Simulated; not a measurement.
# As (omega type): how the settings move a single-point run

Aim: see which settings change the result for As (omega type), by how much, and at what cost.

Computed with an electronic-structure code (reference: DFT, PBE, all-electron PAW with datasets made for the crystal, scalar-relativistic, unless a step's input says otherwise).

## Step 1: Starting point

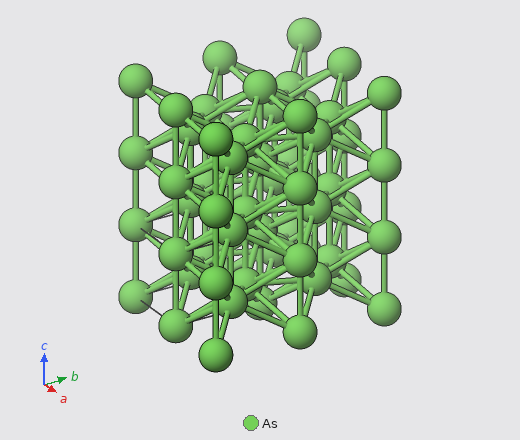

The starting structure, seen slightly off an axis (arsenic green). 2×2×3 cells are drawn. Atoms on the faces are drawn again on the opposite ones.

Structure file:

```xyz
3
Lattice="3.8528 0.0000 0.0000 -1.9264 3.3366 0.0000 0.0000 0.0000 2.2503" Properties=species:S:1:pos:R:3 pbc="T T T"
As    0.0000    0.0000    0.0000
As    0.0000    2.2244    1.1251
As    1.9264    1.1122    1.1251
```

## Step 2: The reference run

input.yaml

```yaml
crystal:
  lattice:
    - [3.8527617906, 0.0, 0.0]
    - [-1.9263808953, 3.3365895854, 0.0]
    - [0.0, 0.0, 2.2502730614]
  atoms:
    - { symbol: As, position: [0.0, 0.0, 0.0] }
    - { symbol: As, position: [0.3333333333, 0.6666666667, 0.5] }
    - { symbol: As, position: [0.6666666667, 0.3333333333, 0.5] }
kpoints:
  mp_grid: { grid: [8, 8, 10] }
scf:
  occupations: { method: fermi_dirac, width: 0.1 }
hamiltonian:
  xc: pbe
  pseudopotentials: { kind: all_electron, datasets: crystal }
output:
  forces: true
  stress: true
  eigenvalues: true
```

Command:

```sh
dft run input.yaml --threads 1 --pin off --max-ram 3072MiB --backend cpu --events-out ev --progress --plain --runs-dir out
```

The main lines of its log:

```text
[...]
Basis set: ecut = 320 eV, 391 PW (Γ), exchange–correlation on 54×54×30 points (8 copies of the dense FFT grid, shifted against one another)
[...]
k-points: 60 of 640
[...]
SCF iter   1: F=—  HF=-184558.665768 eV  |F-HF|=—  |Δ(HF+E_count)|=         —  Δρ=3.59e-2  dr2=1.74e-1  ethr=1.10e-3  ⟨swp⟩=4.2  Hψ=9284  notcnv=0
[...]
preconditioner: auto → none  [metal: Δε(μ)=0.191 eV  Ē_g=17.848 eV  σ=0.100 eV  W_gap=0.42  n_scr=6 (ndim 8)  ℏωp=26.7 eV  f_vac=0.000  D(μ)=0.60/eV (n_scr^D=6)  sad-step TF]
SCF iter   2: F=—  HF=-184558.617187 eV  |F-HF|=—  |Δ(HF+E_count)|=   4.86e-2  Δρ=2.42e-2  dr2=8.14e-2  ethr=1.10e-3  ⟨swp⟩=3.1  Hψ=2071  notcnv=0  defer=4
[...]
SCF iter   7: F=—  HF=-184558.532005 eV  |F-HF|=—  |Δ(HF+E_count)|=   6.65e-6  Δρ=2.70e-5  dr2=1.02e-7  ethr=1.02e-7  ⟨swp⟩=2.3  Hψ=1485  notcnv=0
SCF iter   8: F=-184558.532005 eV  HF=-184558.532005 eV  |F-HF|=3.64e-9  |Δ(HF+E_count)|=   5.15e-9  Δρ=1.05e-5  dr2=1.63e-8  ethr=6.80e-10  ⟨swp⟩=3.0  Hψ=1748  notcnv=0
[...]
SCF converged after 8 iterations
Free energy (F): -184558.532005 eV
[...]
E sigma→0 (E₀):  -184558.521532 eV
[...]
Fermi energy:    30.435267 eV
[...]
  P = ⅓ Tr σ = 246.1025 GPa (2461.025 kbar)
[...]
```

It took 11 s on 1 thread of Arm Neoverse V2, shared host; peak memory 0.46 GiB.

## Step 3: Changing settings: dr2_threshold 1.0e-11

input.yaml: that of step 2 with these lines changed.

```diff
@@ -13,2 +13,3 @@
   occupations: { method: fermi_dirac, width: 0.1 }
+  convergence: { dr2_threshold: 1.0e-11 }
 hamiltonian:
```

Command:

```sh
dft run input.yaml --threads 1 --pin off --max-ram 3072MiB --backend cpu --events-out ev --progress --plain --runs-dir out
```

The program printed (excerpt; [...] marks lines left out):

```text
[...]
Pseudopotentials: kind: all_electron
Pseudopotential: As, paw, valence charge 23, recommended cutoff 320 eV (normal), Koelling and Harmon's equation, gaussian nucleus
Functional definition: PBE
[...]
Crystal: 3 atoms, lattice volume = 28.927 Å³
Basis set: ecut = 320 eV, 391 PW (Γ), exchange–correlation on 54×54×30 points (8 copies of the dense FFT grid, shifted against one another)
Bands: 12, of which v1, the nominal top of the filled ones, is band 8 counted from 1 (7 counted from 0)
Symmetry: 24 space group operations
Space group: P6/mmm (ITA 191), of the structure as read, at distance tolerance 3.1e-5 Å
k-points: 60 of 640
[...]
SCF iter   1: F=—  HF=-184558.665768 eV  |F-HF|=—  |Δ(HF+E_count)|=         —  Δρ=3.59e-2  dr2=1.74e-1  ethr=1.10e-3  ⟨swp⟩=4.2  Hψ=9284  notcnv=0
[...]
SCF iter  12: F=-184558.532005 eV  HF=-184558.532005 eV  |F-HF|=2.91e-11  |Δ(HF+E_count)|=  2.91e-11  Δρ=5.96e-8  dr2=9.19e-13  ethr=1.00e-12  ⟨swp⟩=2.0  Hψ=1444  notcnv=0
[...]
SCF converged after 12 iterations
Free energy (F): -184558.532005 eV
[...]
E sigma→0 (E₀):  -184558.521532 eV
Entropy (-TS):   -0.020947 eV (-6.982 meV/atom)
Past the cutoff: the bands carry plane waves up to 1.75 times it, of which those up to 1.5 times it add -0.000031 eV an atom, each by itself; the spheres take 0.000062 eV an atom off the energy for waves past 1.75 times it
By the cutoff:   a pressure is off by up to 0.008 GPa (1.2 times the spheres' own share and the shells' term, over an atom's volume, and 0.004 GPa: a bound that held against runs at twice the plane waves)
Past the cutoffs: a stress includes 0.0059 GPa for waves and charges beyond them, in addition to the slope of what the spheres take
In the spheres:  the bands' charges fall short by 6.9e-7 e at most (sound up to 1e-3), those of shells solved beside the bands by 3.5e-7 e (sound up to 5e-4)
Fermi energy:    30.435253 eV
[...]
  The terms above E_closure are by the made datasets' own strengths, without shells solved beside the bands.
--- Forces (eV/Å), atoms counted from 1 ---
  atom   1  As    -0.00000000     0.00000000     0.00000000
  atom   2  As    -0.00000000     0.00000000     0.00000000
  atom   3  As     0.00000000    -0.00000000     0.00000000
[...]
--- Stress (GPa, compression-positive) ---
      246.245760       0.000000      -0.000000
        0.000000     246.245760      -0.000000
       -0.000000      -0.000000     245.814318
  P = ⅓ Tr σ = 246.1019 GPa (2461.019 kbar)
  It holds what live shells' own plane waves past their cutoff add
--- Band table (eV; the first three rows and the last of 60) ---
  k-point 0: bands = ["6.3480", "19.6590", "19.6977", "20.4654", "20.4654", "20.7219", "20.7219", "34.4371", "38.9944", "43.4546", "43.4546", "45.5543", "45.6354", "47.7203"]
[...]
```

Wall time 15 s (1 thread of Arm Neoverse V2, shared host); peak memory 0.47 GiB.

Same state: the changed convergence setting leaves the energy within 0.5 meV/atom. Cost: 12 SCF cycles against 8.

## Step 4: Variant: mp_grid.grid [6, 6, 8], mp_grid.shift [0.5, 0.5, 0.5]

input.yaml: that of step 2 with these lines changed.

```diff
@@ -10,3 +10,3 @@
 kpoints:
-  mp_grid: { grid: [8, 8, 10] }
+  mp_grid: { grid: [6, 6, 8], shift: [0.5, 0.5, 0.5] }
 scf:
```

Command:

```sh
dft run input.yaml --threads 1 --pin off --max-ram 3072MiB --backend cpu --events-out ev --progress --plain --runs-dir out
```

The program printed (excerpt; [...] marks lines left out):

```text
Warning: crystal.symmetry: narrowed to the stabiliser of the k-point mesh — unitary ops 24 → 8; excluded 16 operations that carry a point of the 6×6×8 mesh (shift [0.5, 0.5, 0.5]) off the mesh (the run samples exactly the mesh kpoints.mp_grid names, as under crystal.symmetry.detect: [...]
Pseudopotentials: kind: all_electron
Pseudopotential: As, paw, valence charge 23, recommended cutoff 320 eV (normal), Koelling and Harmon's equation, gaussian nucleus
Functional definition: PBE
[...]
Crystal: 3 atoms, lattice volume = 28.927 Å³
Basis set: ecut = 320 eV, 391 PW (Γ), exchange–correlation on 54×54×30 points (8 copies of the dense FFT grid, shifted against one another)
Bands: 12, of which v1, the nominal top of the filled ones, is band 8 counted from 1 (7 counted from 0)
Symmetry: 8 space group operations
k-points: 48 of 288
[...]
SCF iter   1: F=—  HF=-184558.680066 eV  |F-HF|=—  |Δ(HF+E_count)|=         —  Δρ=3.59e-2  dr2=1.75e-1  ethr=1.12e-3  ⟨swp⟩=4.1  Hψ=7519  notcnv=0
[...]
Past the cutoffs: a stress includes 0.0059 GPa for waves and charges beyond them, in addition to the slope of what the spheres take
In the spheres:  the bands' charges fall short by 5.6e-7 e at most (sound up to 1e-3), those of shells solved beside the bands by 3.2e-7 e (sound up to 5e-4)
Fermi energy:    30.281025 eV
[...]
  The terms above E_closure are by the made datasets' own strengths, without shells solved beside the bands.
--- Forces (eV/Å), atoms counted from 1 ---
  atom   1  As    -0.00000000     0.00000000     0.00000000
  atom   2  As     0.08574544    -0.04950515     0.00000000
  atom   3  As    -0.08574544     0.04950515     0.00000000
[...]
--- Stress (GPa, compression-positive) ---
      243.979508      -2.479089      -0.000000
       -2.479089     241.116903      -0.000000
       -0.000000      -0.000000     249.876613
  P = ⅓ Tr σ = 244.9910 GPa (2449.910 kbar)
  It holds what live shells' own plane waves past their cutoff add
--- Band table (eV; the first three rows and the last of 48) ---
  k-point 0: bands = ["6.7542", "17.1741", "17.2442", "20.5763", "20.7541", "24.1046", "24.1761", "32.8250", "39.9525", "41.4121", "41.7036", "42.4990", "42.9625", "45.4456"]
[...]
```

It took 11 s on 1 thread of Arm Neoverse V2, shared host; peak memory 0.45 GiB.

Changing the k-point mesh moves the energy by -5.0 meV/atom, and the pressure goes from 246.1 to 245.0 GPa and the largest force goes from 0.00 to 0.10 eV/Å. Sampling errors of the energy have no fixed sign. The variant is not converged in its settings.

## Step 5: Comparison

| run | ending | energy change | pressure (GPa) | gap (eV) | force (eV/Å) | cycles | time |
| --- | --- | --- | --- | --- | --- | --- | --- |
| reference | converged | 0 | 246.1 | 0.00 | 0.00 | 8 | 11 s |
| 1: dr2_threshold 1.0e-11 | converged | 0.0 meV/atom | 246.1 | 0.00 | 0.00 | 12 | 15 s |
| 2: mp_grid.grid [6, 6, 8], mp_grid.shift [0.5, 0.5, 0.5] | converged | -5.0 meV/atom | 245.0 | 0.00 | 0.10 | 8 | 11 s |

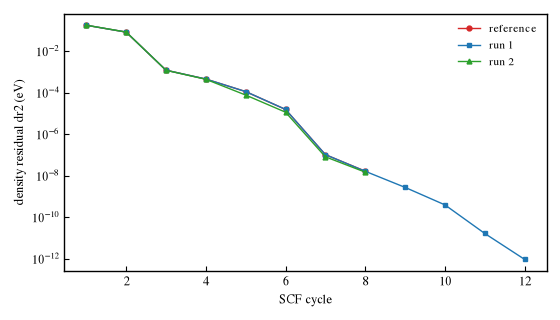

Residual by cycle in the longest SCF loop of each run; runs are numbered as in the table.

**Reading.** Of the converged runs whose energies compare with the reference's, «mp_grid.grid [6, 6, 8], mp_grid.shift [0.5, 0.5, 0.5]» moves the energy most (-5.0 meV/atom) and «dr2_threshold 1.0e-11» least (0.0 meV/atom). The cell is not at rest: the sound run finds 246 GPa, so these are no properties of the crystal at its own volume. 
